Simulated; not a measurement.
YbC: single-point calculation (part 1 of 2)

System: YbC (2 atoms in the cell).
Method: DFT, r2SCAN, plane waves, PAW, spin-polarised.

The structure was built on a prototype by a generator; it need not be a known phase. Some settings of this run were made unusual or wrong on purpose. Figures and captions count atoms from 1; the log counts them from 0 in places.

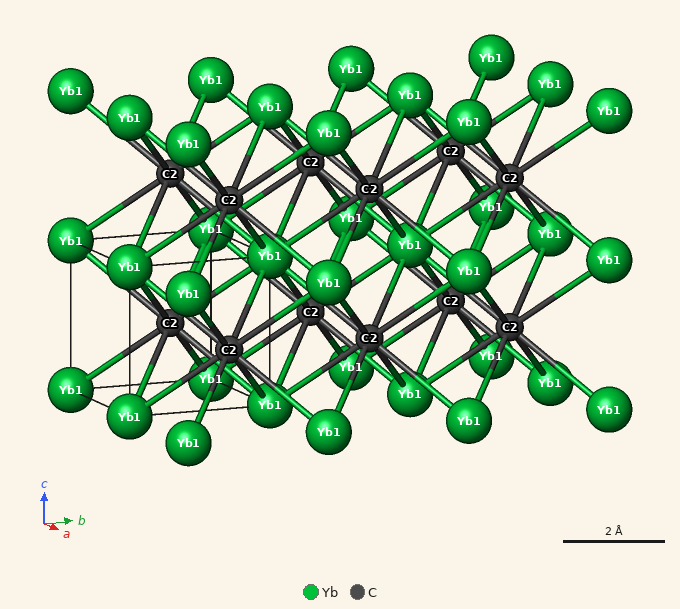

Fig. 1: The structure (ball-and-stick view of the cell of the calculation, repeated 2 × 3 × 2, seen slightly off an axis; atoms are numbered from 1 in the order of the input). Near neighbours in the crystal (not all of them lie inside the picture): Yb has 8 C at 2.62 Å; C has 8 Yb at 2.62 Å.

### Input
```yaml
crystal:
  lattice:
    - [3.0223616381, 0.0, 0.0]
    - [0.0, 3.0223616381, 0.0]
    - [0.0, 0.0, 3.0223616381]
  atoms:
    - { symbol: Yb, position: [0.0, 0.0, 0.0], spin: 1.0 }
    - { symbol: C, position: [0.5, 0.5, 0.5] }
basis:
  ecutwfc: 500
  ecutrho_ratio: 4
kpoints:
  mp_grid: { grid: [12, 12, 12] }
hamiltonian:
  xc: r2scan
scf:
  occupations: { method: gaussian, width: 0.05 }
  mixing: { algorithm: anderson, beta: 0.005, ndim: 1 }
  max_iter: 100
output:
  forces: true
  stress: true
magnetization:
  spin_polarized: true
```

Run as:
```bash
dft run input.yaml --threads 2 --pin off --max-ram 2662MiB --backend cpu --events-out ev --progress --plain --runs-dir out
```

### The program's output
```
Warning: where an SCF of this run starts from atoms to list the orders of its open shells, Yb (site 0, from 0) starts with 0.44 μB on its 4f shell and 0.44 μB on its 5d shell, in the place of the 1.00 μB that the deck gives it: its open shells can hold no more by Hund's first rule. To start from spheres of the given moment, type scf.initial_density.shell_occupations: []
Engine: dft, aarch64-unknown-linux-gnu
Pseudopotentials: kind: paw
Pseudopotential: Yb, paw, valence charge 24, recommended cutoff 500 eV (meta_gga), Yb.paw
Pseudopotential: C, paw, valence charge 4, recommended cutoff 500 eV (meta_gga), C.paw
Functional definition: r2SCAN
  parameter k0 = 0.174
  parameter k1 = 0.065
  parameter a1 = 4.9479
  exchange = r2scan_x(k0 = k0, k1 = k1, a1 = a1)
  correlation = r2scan_c
Crystal: 2 atoms, lattice volume = 27.608 Å³
Basis set: ecut = 500 eV, 739 PW (Γ), exchange–correlation on 96×96×96 points (64 copies of the dense FFT grid, shifted against one another)
Bands: 19, of which v1, the nominal top of the filled ones, is band 14 counted from 1 (13 counted from 0)
Symmetry: 48 space group operations
Space group: Pm-3m (ITA 221), of the structure as read, at distance tolerance 3.0e-5 Å
Magnetic group: BNS 221.92 (UNI 1594), of the structure as read, at distance tolerance 3.0e-5 Å
k-points: 84 of 1728
Non-local potential: Yb, projectors of the file, l = 0: 3, l = 1: 2, l = 2: 2, l = 3: 3
Non-local potential: C, projectors of the file, l = 0: 2, l = 1: 2, l = 2: 1
PAW form: soft (Blöchl's): semilocal exchange-correlation on the pseudo side does not see the compensation charge
PAW frozen core: Yb, regenerated for the run's functional (the file was generated under x = pbe(κ = 0.804, μ = 0.2195149727645171), c = pbe(β = 0.06672455060314922))
PAW frozen core: C, regenerated for the run's functional (the file was generated under x = pbe(κ = 0.804, μ = 0.2195149727645171), c = pbe(β = 0.06672455060314922))
PAW one-centre angular grid: Yb, 2702 points (default); XC on 160 Gauss nodes
PAW one-centre angular grid: C, 302 points (default); XC on 239 of its mesh's 2573 points in the sphere
Initial density: superposition of atomic densities (chi_scale 0.1, normalization cell)
Starting moments: Σ|m| = 1 μB on 1 of 2 sites
Initial wavefunctions: pseudopotential atomic-orbital guess
Functional: x = r2scan, c = r2scan; τ floored in thin density (d = 2e-4 eV/Å³)
```

Timing: the run behind this (2 atoms in its input) took 82 s on 2 threads of Arm Neoverse V1, with a peak memory of 0.62 GiB. The host was shared with other jobs. The program was a development build.
